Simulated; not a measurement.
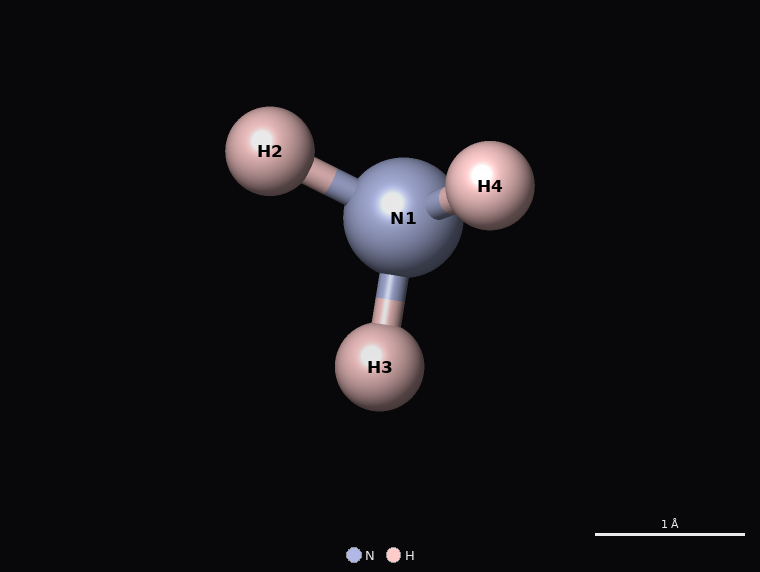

Computed geometry: PBE0-D4/def2-TZVP optimisation.

Give the bond lengths.

```tsv
bond	length (Å)
N1–H2	1.013
N1–H3	1.013
N1–H4	1.013
```

Run time: the PBE0-D4/def2-TZVP relaxation behind this (4 atoms in its input) took 0.6 s (wall time) on 4 threads (processor not recorded). The program was a development build.
